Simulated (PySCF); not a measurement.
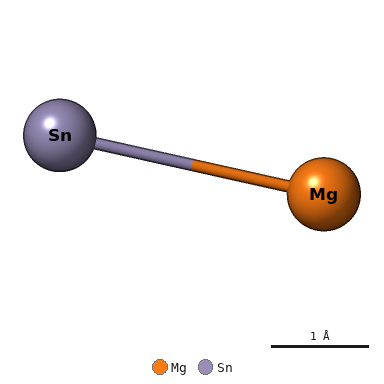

A diatomic species, drawn at its M06-L/3-21G (UKS) bond length. The species is neutral and a spin triplet. Singly occupied orbitals: π↑↑. Program: PySCF 2.14.0; non-relativistic.

Give the equilibrium distance, the harmonic wavenumber and the dissociation energy to ground-configuration atoms with CCSD/3-21G (ROHF); HF/3-21G (ROHF); M06-L/3-21G (UKS); PBE/3-21G (UKS); PBE0/3-21G (UKS); SCS-MP2/3-21G (ROHF); r2SCAN/3-21G (UKS).

The species is MgSn.

```tsv
level	r_e (Å)	ω_e (cm⁻¹)	D_e (eV)
CCSD/3-21G (ROHF)	2.921	178	0.38
HF/3-21G (ROHF)	3.170	95	0.15
M06-L/3-21G (UKS)	2.815	224	1.03
PBE/3-21G (UKS)	2.805	224	1.00
PBE0/3-21G (UKS)	2.815	219	0.88
SCS-MP2/3-21G (ROHF)	2.936	162	0.33
r2SCAN/3-21G (UKS)	2.784	234	1.07
```
